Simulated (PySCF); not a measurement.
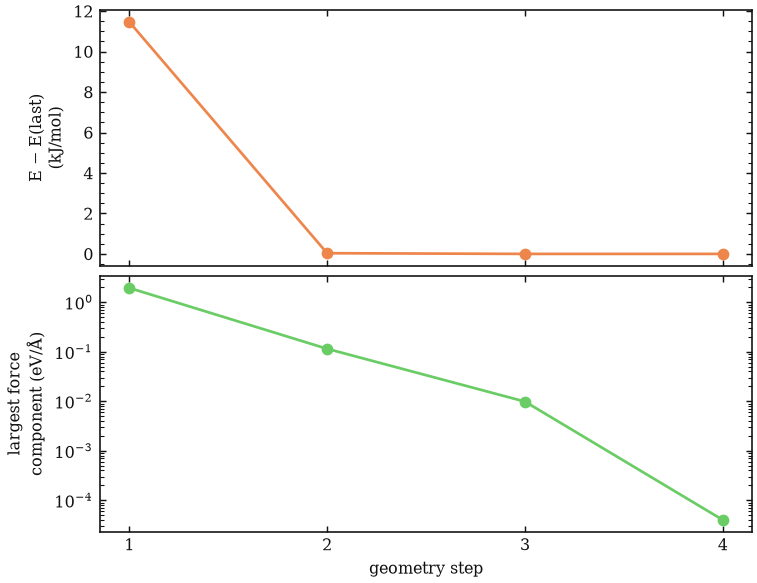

History of a geometry optimisation. NbN2- molecule (charge −1); RKS-based PBE0, Nb def2-TZVPD with ECP28, N def2-TZVPD; non-relativistic Hamiltonian with scalar-relativistic core potentials; density fitting in PySCF 2.14.0. The start has point group D∞h, which is kept. A held symmetry can leave a saddle point.

The optimisation met its thresholds at geometry 4, counting the start as the first. The energy fell by about 11 kJ/mol from the first step to the last. The largest force component goes from about 1.9 eV/Å at the start to 4 × 10⁻⁵ eV/Å at the end.

Time and hardware: the PySCF run behind this (3 atoms in its input) took 7 s (wall time) on 4 threads (processor not recorded).
